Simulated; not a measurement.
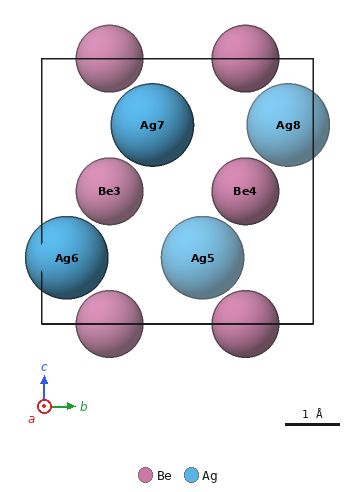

*The structure (spheres-only view of the cell of the calculation, along the a axis; atoms are numbered from 1 in the order of the input).*

**BeAg: single-point calculation**

BeAg (Pbcm, 8 atoms in the cell), computed with DFT PBE, scalar-relativistic, plane waves, PAW, no spin polarisation.

The structure was made by swapping elements on the sites of another compound; it need not be a known phase. It belongs to a series of runs on one base structure; here: the structure that the rattled nickel arsenide type (P6_3/mmc, No. 194) fell into. Figures and captions count atoms from 1; the log counts them from 0 in places.

### Input
```yaml
crystal:
  lattice:
    - [4.2765638897, 0.0, 0.0]
    - [0.0, 5.0907061761, 0.0]
    - [0.0, 0.0, 4.9722760133]
  atoms:
    - { symbol: Be, position: [0.4100191218, 0.25, 0.0] }
    - { symbol: Be, position: [0.5899808782, 0.75, 0.0] }
    - { symbol: Be, position: [0.4100191218, 0.25, 0.5] }
    - { symbol: Be, position: [0.5899808782, 0.75, 0.5] }
    - { symbol: Ag, position: [0.1316078439, 0.5923650495, 0.25] }
    - { symbol: Ag, position: [0.8683921561, 0.0923650495, 0.25] }
    - { symbol: Ag, position: [0.8683921561, 0.4076349505, 0.75] }
    - { symbol: Ag, position: [0.1316078439, 0.9076349505, 0.75] }
basis:
  ecutwfc: 420
kpoints:
  mp_grid: { grid: [4, 4, 4] }
hamiltonian:
  xc: pbe
scf:
  occupations: { method: gaussian, width: 0.1 }
  lower_state_search: "off"
output:
  forces: true
  stress: true
  eigenvalues: true
```

Launched with:
```bash
dft run input.yaml --threads 1 --pin off --max-ram 2560MiB --backend cpu --events-out ev --progress --plain --runs-dir out
```

### Output
```
Engine: dft, x86_64-unknown-linux-gnu
Pseudopotentials: kind: paw
Pseudopotential: Be, paw, valence charge 2, recommended cutoff 420 eV (normal), Be.paw
Pseudopotential: Ag, paw, valence charge 19, recommended cutoff 420 eV (normal), Ag.paw
Functional definition: PBE
  parameter kappa = 0.804
  parameter beta = 0.06672455060314922
  exchange = pbe_x(kappa = kappa, mu = beta*pi^2/3)
  correlation = pbe_c(beta = beta)
Crystal: 8 atoms, lattice volume = 108.250 Å³
Basis set: ecut = 420 eV, 2095 PW (Γ), exchange–correlation on 60×72×72 points (8 copies of the dense FFT grid, shifted against one another)
Bands: 51, of which v1, the nominal top of the filled ones, is band 42 counted from 1 (41 counted from 0)
Symmetry: 8 space group operations
Space group: Pbcm (ITA 57), of the structure as read, at distance tolerance 4.8e-5 Å
k-points: 27 of 64
Non-local potential: Be, projectors of the file, l = 0: 2, l = 1: 2, l = 2: 1
Non-local potential: Ag, projectors of the file, l = 0: 3, l = 1: 2, l = 2: 2, l = 3: 1
PAW form: soft (Blöchl's): semilocal exchange-correlation on the pseudo side does not see the compensation charge
PAW one-centre angular grid: Be, 110 points (default); XC on 64 Gauss nodes
PAW one-centre angular grid: Ag, 590 points (default); XC on 64 Gauss nodes
Initial density: superposition of atomic densities (neutral atoms: chi_scale 0, normalization atom), corrected by the library's trained network
Initial wavefunctions: pseudopotential atomic-orbital guess
Functional: x = pbe(κ = 0.804, μ = 0.2195149727645171), c = pbe(β = 0.06672455060314922)
SCF iter   1: F=—  HF=-30731.214766 eV  |F-HF|=—  |Δ(HF+E_count)|=         —  Δρ=2.69e-3  dr2=3.80e-3  ethr=1.77e-3  ⟨swp⟩=7.4  Hψ=5654  notcnv=0  defer=7
preconditioner: auto → Resta (q_TF=auto, 2.615 Å⁻¹)  ε∞=9.3  [insulator: Δε(μ)=0.136 eV  Ē_g=8.925 eV  σ=0.100 eV  W_gap=0.53  n_scr=30 (ndim 8)  ℏωp=25.7 eV  f_vac=0.000  D(μ)=2.26/eV (n_scr^D=18)  ε∞_Penn≈9.3]
SCF iter   2: F=—  HF=-30731.214324 eV  |F-HF|=—  |Δ(HF+E_count)|=   4.43e-4  Δρ=1.62e-3  dr2=1.79e-3  ethr=4.52e-6  ⟨swp⟩=2.0  Hψ=2038  notcnv=0  defer=15
SCF iter   3: F=—  HF=-30731.214534 eV  |F-HF|=—  |Δ(HF+E_count)|=   2.10e-4  Δρ=7.28e-4  dr2=6.06e-4  ethr=2.13e-6  ⟨swp⟩=2.0  Hψ=1991  notcnv=0  defer=4
automatic band count: iteration 3 solves 50 bands in place of 51: the levels show a gap, and the empty bands left out lie too high to hold charge; the band table lists the bands solved (type scf.n_extra_bands for more)
SCF iter   4: F=—  HF=-30731.214413 eV  |F-HF|=—  |Δ(HF+E_count)|=   1.20e-4  Δρ=2.09e-4  dr2=5.23e-5  ethr=7.22e-7  ⟨swp⟩=2.4  Hψ=2181  notcnv=0  defer=4
SCF iter   5: F=—  HF=-30731.214304 eV  |F-HF|=—  |Δ(HF+E_count)|=   1.10e-4  Δρ=4.79e-5  dr2=2.33e-6  ethr=6.23e-8  ⟨swp⟩=2.2  Hψ=1865  notcnv=0  defer=4
SCF iter   6: F=—  HF=-30731.214304 eV  |F-HF|=—  |Δ(HF+E_count)|=   6.27e-9  Δρ=1.22e-5  dr2=1.49e-7  ethr=2.78e-9  ⟨swp⟩=2.1  Hψ=1928  notcnv=0  defer=4
SCF iter   7: F=-30731.214303 eV  HF=-30731.214303 eV  |F-HF|=6.33e-10  |Δ(HF+E_count)|=   1.68e-8  Δρ=1.99e-6  dr2=3.28e-9  ethr=1.19e-10  ⟨swp⟩=6.9  Hψ=4866  notcnv=0
SCF 1 converged in 7 iterations: F = -30731.214303 eV  dr2 = 3.28e-9
  greatest PAW one-centre occupation: 1.001 electrons in one spin orbital (limit 2), on the Ag atom at site 7 (counted from 0), in its partial waves of l = 0
SCF converged after 7 iterations
Free energy (F): -30731.214303 eV
Harris-Foulkes:  -30731.214303 eV  (|F-HF|=6.33e-10)
Internal energy: -30731.202979 eV  (E = F + TS)
E sigma→0 (E₀):  -30731.208641 eV
Entropy (-TS):   -0.011325 eV (-1.416 meV/atom)
Fermi energy:    13.444231 eV
--- Per-component energies (eV) ---
  E_band       = -1222.134752
  E_kinetic    = 2178.777059
  E_local      = -11687.453065  (includes V_loc(G=0)·N_el)
  E_nonlocal   = 328.473735
  E_hartree    = 5309.214392
  E_xc         = -817.566717
  E_vxc        = -1021.969904  (∫ρ·V_xc dr)
  E_paw        = -15837.592830  (= ΣΔE_a)
  E_vpaw       = -1638.390165  (= ΣTr[D̂ρ^β])
  E_aug_tail   = 0.001203  (compensation charges beyond the density's cutoff)
  E_ewald      = -10205.056755
  E_smearing   = -0.011325  (= −TS)
  E_closure    = 0.000000  (closes the sum)
  Σ components = -30731.214303   (vs F -30731.214303, Δ=0.00e0)
--- Forces (eV/Å), atoms counted from 1 ---
  atom   1  Be     0.03262361     0.00000000    -0.00000000
  atom   2  Be    -0.03262361     0.00000000    -0.00000000
  atom   3  Be     0.03262361     0.00000000     0.00000000
  atom   4  Be    -0.03262361     0.00000000     0.00000000
  atom   5  Ag    -0.03466039    -0.02669042     0.00000000
  atom   6  Ag     0.03466039    -0.02669042     0.00000000
  atom   7  Ag     0.03466039     0.02669042     0.00000000
  atom   8  Ag    -0.03466039     0.02669042     0.00000000
  max |Σ_I F_I| component: 6.94e-18 eV/Å
--- Stress (GPa, compression-positive) ---
       -0.560907       0.000000       0.000000
        0.000000       1.143187       0.000000
        0.000000       0.000000      -0.454770
  P = ⅓ Tr σ = 0.0425 GPa (0.425 kbar)
--- Band table (eV; the first three rows and the last of 27) ---
  k-point 0: bands = ["-79.4114", "-79.4017", "-79.3977", "-79.3959", "-42.9206", "-42.9014", "-42.9012", "-42.8926", "-42.8923", "-42.8749", "-42.8672", "-42.8375", "-42.8195", "-42.8008", "-42.7877", "-42.7796", "4.4881", "6.6710", "6.8498", "7.0881", "7.2224", "7.3267", "7.6185", "7.7128", "7.7644", "7.8178", "7.8846", "7.8856", "8.0580", "8.4195", "8.4375", "8.4379", "8.4642", "8.4958", "8.5199", "8.6081", "9.5277", "10.7895", "11.2374", "11.6782", "12.1836", "12.8095", "13.7679", "14.6292", "15.3587", "18.6504", "18.9528", "19.2007", "19.2142", "19.5341"]
  k-point 1: bands = ["-79.4099", "-79.4031", "-79.3974", "-79.3962", "-42.9195", "-42.9060", "-42.9010", "-42.8990", "-42.8801", "-42.8769", "-42.8718", "-42.8244", "-42.8140", "-42.8019", "-42.7978", "-42.7828", "4.8486", "6.4996", "6.6212", "7.0594", "7.3118", "7.4230", "7.4259", "7.5621", "7.6348", "7.6931", "7.7382", "7.9652", "8.0884", "8.2858", "8.3972", "8.5634", "8.6359", "8.7184", "8.8712", "9.2468", "9.2880", "9.2942", "11.2194", "11.5755", "12.8367", "14.1636", "14.2386", "14.3220", "14.8462", "16.7810", "17.4685", "19.0981", "19.7628", "20.1173"]
  k-point 2: bands = ["-79.4065", "-79.4065", "-79.3968", "-79.3968", "-42.9149", "-42.9149", "-42.9004", "-42.9004", "-42.8832", "-42.8832", "-42.8363", "-42.8363", "-42.8122", "-42.8122", "-42.7905", "-42.7905", "5.7621", "5.7621", "6.6996", "6.6996", "7.1973", "7.1973", "7.4539", "7.4539", "7.7068", "7.7068", "7.8584", "7.8584", "8.2798", "8.2798", "8.4909", "8.4909", "8.6586", "8.6586", "8.9407", "8.9407", "9.4808", "9.4808", "11.2690", "11.2690", "13.3757", "13.3757", "15.1277", "15.1277", "15.1552", "15.1552", "17.9648", "17.9648", "20.1905", "20.1905"]
  k-point 26: bands = ["-79.4017", "-79.4017", "-79.4017", "-79.4017", "-42.9101", "-42.9101", "-42.9101", "-42.9101", "-42.8464", "-42.8464", "-42.8464", "-42.8464", "-42.8127", "-42.8127", "-42.8127", "-42.8127", "6.5164", "6.5164", "6.5164", "6.5164", "7.3222", "7.3222", "7.3222", "7.3222", "8.0008", "8.0008", "8.0008", "8.0008", "8.4872", "8.4872", "8.4872", "8.4872", "9.1751", "9.1751", "9.1751", "9.1751", "10.3068", "10.3068", "10.3068", "10.3068", "11.0493", "11.0493", "11.0493", "11.0493", "18.4105", "18.4105", "18.4105", "18.4105", "20.8549", "20.8549"]
```

### Results in brief

| quantity | value |
| --- | --- |
| outcome | converged |
| space group (tolerance 0.01 Å) | Pbcm (57) |
| electrons treated | 84 |
| free energy | −30731.2143 eV |
| Fermi energy | 13.444 eV |
| gap on the k-point mesh | none (metallic) |
| pressure | 0.04 GPa |
| largest force (length of the vector) | 0.044 eV/Å |
| hardware | 1 thread of Intel Xeon (Granite Rapids), 192 GiB of memory available, shared host |
| wall time | 3.8 s |
| peak memory | 0.43 GiB |
